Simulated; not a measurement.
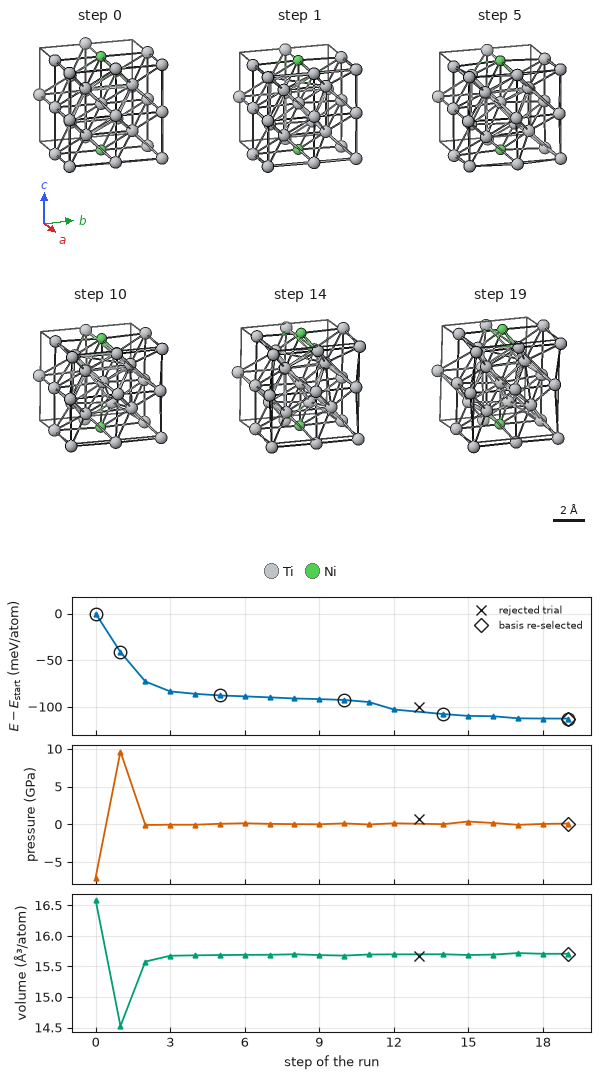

Frames of a relaxation of a crystal of Ti7Ni (a generated structure, set up in P1) (coarse preliminary run), marked on the history of the run. The picture is a ball-and-stick view of the cell of the calculation, seen slightly off an axis.

Case: elements placed on the bcc lattice with like neighbours.

The calculation used DFT PBEsol, scalar-relativistic, plane waves, PAW.

The input:
```yaml
crystal:
  lattice:
    - [6.42638844, 0.0, 0.0]
    - [0.0, 6.42638844, 0.0]
    - [0.0, 0.0, 6.42638844]
  atoms:
    - { symbol: Ti, position: [0.991218751, 0.9981456859, 0.000804188] }
    - { symbol: Ti, position: [0.5054412322, 0.9992714067, 0.0027537295] }
    - { symbol: Ti, position: [0.9978302959, 0.4948598529, 0.0041309648] }
    - { symbol: Ti, position: [0.001259273, 0.995471193, 0.5010064039] }
    - { symbol: Ti, position: [0.2468561087, 0.2513036684, 0.2477481892] }
    - { symbol: Ti, position: [0.4982333259, 0.0027543322, 0.5001076961] }
    - { symbol: Ti, position: [0.7535415802, 0.2546945915, 0.252595855] }
    - { symbol: Ti, position: [0.9992518037, 0.4960723535, 0.503730961] }
    - { symbol: Ti, position: [0.254018706, 0.7522969901, 0.249561154] }
    - { symbol: Ti, position: [0.2502883673, 0.2492017367, 0.7499114884] }
    - { symbol: Ti, position: [0.4972277098, 0.5010606695, 0.4963409074] }
    - { symbol: Ti, position: [0.7471349421, 0.7565742239, 0.2520112389] }
    - { symbol: Ti, position: [0.7511779208, 0.2474374312, 0.7514526926] }
    - { symbol: Ti, position: [0.7514244122, 0.756025737, 0.7469564642] }
    - { symbol: Ni, position: [0.4948825264, 0.5003935137, 0.9993609428], spin: 2.0 }
    - { symbol: Ni, position: [0.2510621603, 0.7448460118, 0.7511112947], spin: 2.0 }
  symmetry: { detect: false }
basis:
  ecutwfc: 420
kpoints:
  mp_grid: { grid: [2, 2, 2], shift: [0.5, 0.5, 0.5] }
hamiltonian:
  xc: pbesol
scf:
  occupations: { method: gaussian, width: 0.1 }
  lower_state_search: "off"
output:
  forces: true
  stress: true
  eigenvalues: true
  populations: true
magnetization:
  spin_polarized: true
relax:
  adjacent_minimum: "off"
  f_tol: 0.04
  max_steps: 50
  cell: { stress_tol: 0.3 }
```

Run as
```bash
dft run input.yaml --threads 4 --pin off --max-ram 9216MiB --backend cpu --events-out ev --progress --plain --runs-dir out
```

> What happens along the run?

The energy falls by 113 meV per atom in 17 accepted moves (19 points after the start). Largest force component: 0.65 eV/Å at the start, 0.024 eV/Å at the end. Pressure: −7.05 GPa at the start and 0.10 GPa at the end. The line search rejected the trial step at point 13 of the run, counted from 0. At 1 point the geometry stayed and the basis and grid were re-selected for the new cell (energy shift of 0.1 meV per atom at most each time). The atom that moves furthest relative to the cell is Ti10 (0.69 Å along [1 1 1]). Largest moves by element: Ti 0.69 Å, Ni 0.46 Å. The volume changes by −5.3 %, with a 6.426 → 6.591 Å (+2.6 %), b 6.426 → 5.825 Å (−9.4 %), c 6.426 → 6.573 Å (+2.3 %), α 90.0° → 88.0°, β 90.0° → 85.8°, γ 90.0° → 87.5°. Among the contacts that change: Ti10–Ti14 4.580 → 3.524 Å, Ti9–Ti10 4.557 → 3.512 Å, Ti3–Ti4 4.561 → 3.578 Å, Ti4–Ti11 4.501 → 3.574 Å. New near contacts form, among them: Ti10–Ni16 (3.19 → 2.59 Å), Ti14–Ni16 (3.22 → 2.60 Å), Ti9–Ni16 (3.20 → 2.61 Å). The space group, which depends on the tolerance, stays P1 (No. 1). The program noted that the starting moments weren't kept. The run may lie on a higher electronic state than the lowest, so the end point isn't shown to be the ground-state structure. Energy changes below include the shifts from bases selected anew. From step 0 to 1: Ti atoms move most (0.17 Å), volume −12.4 %, energy −41.3 meV per atom. From step 1 to 5: Ti10 moves most (0.19 Å), volume +8.0 %, energy −46.5 meV per atom. From step 5 to 10: Ti9 moves most (0.26 Å), energy −4.9 meV per atom. From step 10 to 14: Ti and Ni atoms move most (0.28 Å), volume +0.1 %, energy −15.1 meV per atom. From step 14 to 19: Ti atoms move most (0.12 Å), energy −4.8 meV per atom.

Limits of the set-up: the k-point mesh may be coarse for a cell with partly filled bands.

Run time: the PBEsol cell relaxation behind this (16 atoms in its input) needed 6.7 min of wall time on 4 threads of Intel Xeon Platinum 8375C (Ice Lake), with a peak memory of 1.1 GiB. The host was shared, so the time is rough. The program was a development build.
